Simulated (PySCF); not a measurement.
**C$_{4}$HF$_{3}$GeN (charge −1): NMR shielding calculation**

The run: NMR shielding calculation of C$_{4}$HF$_{3}$GeN, charge −1. Method and program: GIAO PBE0/pcSseg-1 NMR shielding, non-relativistic, IEF-PCM methanol (PySCF 2.14.0).

The geometry comes from this level: GFN2-xTB. Figures and captions count atoms from 1; the log counts them from 0 in places.

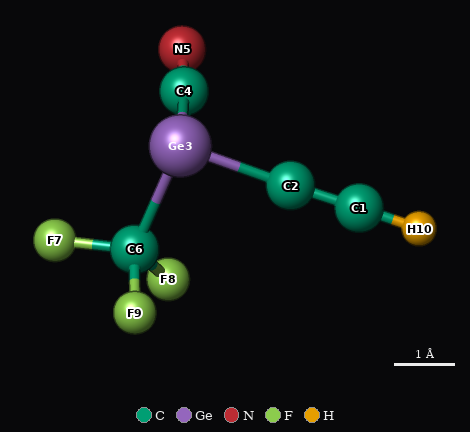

**Figure 1.** The input geometry (ball-and-stick view, seen at a tilt; atoms are numbered from 1 in the order of the input). Sticks mark near contacts. Bond lengths as drawn: C–C 1.20 Å, C–F 1.36 to 1.37 Å, C–Ge 1.97 to 2.10 Å, C–H 1.06 Å and C–N 1.15 Å.

The input:
```
{"job": {"kind": "nmr", "xc": "PBE0", "basis": "pcSseg-1", "solvent": "methanol", "pop": false}, "charge": -1, "multiplicity": 1}
C      1.933481    -0.238601    -1.832198
C      1.387220    -0.026740    -0.779590
Ge     0.679877     0.257402     1.035866
C     -0.231857     1.916021     0.446861
N     -0.673567     2.966530     0.267837
C     -1.030156    -0.859333     0.565816
F     -2.007632    -0.693390     1.515710
F     -1.672196    -0.691573    -0.616973
F     -0.756973    -2.205671     0.618224
H      2.380685    -0.419991    -2.772753
```

The first line tells a small driver script what to run in PySCF; the rest is the geometry in Å.

Machine: 1 CPU thread, shared host.

Launched with:
```bash
OMP_NUM_THREADS=1 python <driver script> task.json out
```

Output:
```
coarse grid: 51632 points
cycle   1  E = -2583.1312847040  dE =  2.352e-01  |g| = 1.232e+00  |ddm| = 3.331e+00
cycle   2  E = -2582.8822616103  dE =  2.490e-01  |g| = 1.696e+00  |ddm| = 1.741e+00
cycle   3  E = -2583.3193526471  dE = -4.371e-01  |g| = 2.734e-01  |ddm| = 1.165e+00
cycle   4  E = -2583.3305884889  dE = -1.124e-02  |g| = 1.416e-01  |ddm| = 2.306e-01
cycle   5  E = -2583.3345556880  dE = -3.967e-03  |g| = 3.514e-02  |ddm| = 9.279e-02
cycle   6  E = -2583.3347677728  dE = -2.121e-04  |g| = 7.205e-03  |ddm| = 2.548e-02
cycle   7  E = -2583.3347748806  dE = -7.108e-06  |g| = 3.281e-03  |ddm| = 9.098e-03
cycle   8  E = -2583.3347773855  dE = -2.505e-06  |g| = 8.213e-04  |ddm| = 2.668e-03
final grid: 109048 points
cycle   9  E = -2583.3348178172  dE =  3.007e-07  |g| = 1.456e-03  |ddm| = 2.036e-03
cycle  10  E = -2583.3348163489  dE =  1.468e-06  |g| = 2.846e-03  |ddm| = 2.790e-03
cycle  11  E = -2583.3348183089  dE = -1.960e-06  |g| = 1.624e-04  |ddm| = 1.855e-03
cycle  12  E = -2583.3348183121  dE = -3.177e-09  |g| = 2.627e-05  |ddm| = 1.187e-04
cycle  13  E = -2583.3348183122  dE = -1.119e-10  |g| = 1.298e-05  |ddm| = 2.305e-05
```

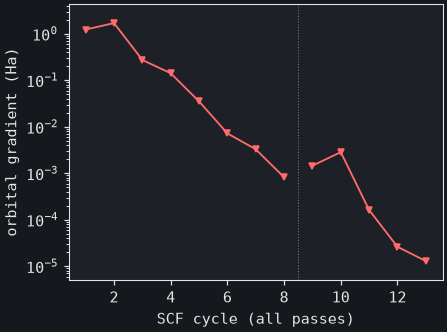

**Figure 2.** Convergence of the self-consistent field: orbital gradient against the SCF cycle. The dotted line marks the change from a coarse to the final integration grid. The first 8 cycles use a coarse grid, the final grid takes over at cycle 9, and the field converges after 13 cycles in all.

```
converged SCF energy = -2583.3348183122

GIAO shielding tensors (ppm)
atom      isotropic    diamagn.    paramagn.     s11        s22        s33       span
  0 C       85.424     260.259    -174.835      4.456      5.102    246.714    242.258
  1 C       86.192     268.576    -182.385    -20.332    -15.125    294.032    314.364
  2 Ge    1687.585    2749.559   -1061.975   1523.926   1712.827   1826.001    302.075
  3 C       43.631     258.652    -215.022    -83.274    -76.793    290.959    374.233
  4 N      -65.026     341.390    -406.416   -244.362   -234.124    283.408    527.769
  5 C       31.822     243.006    -211.185     13.371     22.504     59.590     46.219
  6 F      230.799     474.604    -243.806    120.872    238.166    333.358    212.487
  7 F      230.163     476.353    -246.189    135.362    226.097    329.030    193.668
  8 F      232.007     475.243    -243.237    123.357    236.225    336.438    213.082
  9 H       29.366      33.427      -4.060     23.917     24.204     39.978     16.062
```

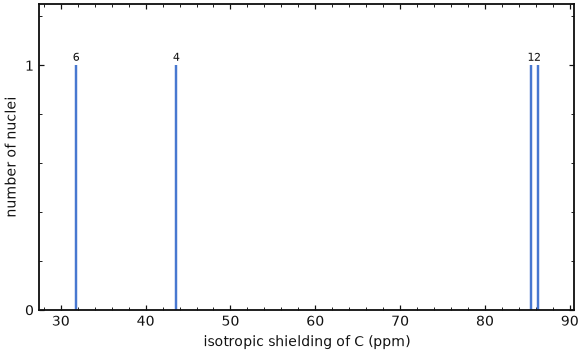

**Figure 3.** Isotropic shieldings of the carbon nuclei in this fixed geometry, labelled by atom number; shielding grows to the right, so chemical shift grows to the left. The least shielded is C6 (31.8 ppm), the most shielded C2 (86.2 ppm).

Summary:

```json
{"quantity": "outcome", "value": "converged"}
{"quantity": "total energy", "value": "−2583.334818 hartree"}
{"quantity": "HOMO", "value": "−6.19 eV"}
{"quantity": "LUMO", "value": "0.02 eV"}
{"quantity": "isotropic shielding, C", "value": "31.8 to 86.2 ppm"}
{"quantity": "isotropic shielding, Ge", "value": "1687.6 ppm"}
{"quantity": "isotropic shielding, N", "value": "−65.0 ppm"}
{"quantity": "isotropic shielding, F", "value": "230.2 to 232.0 ppm"}
{"quantity": "isotropic shielding, H", "value": "29.4 ppm"}
{"quantity": "wall time", "value": "23 s"}
{"quantity": "peak memory", "value": "1 GiB"}
```

Spin–orbit coupling is left out, which matters for the heavy atoms.

Hardware used: one thread of Arm Neoverse V1. The machine was shared with other jobs.
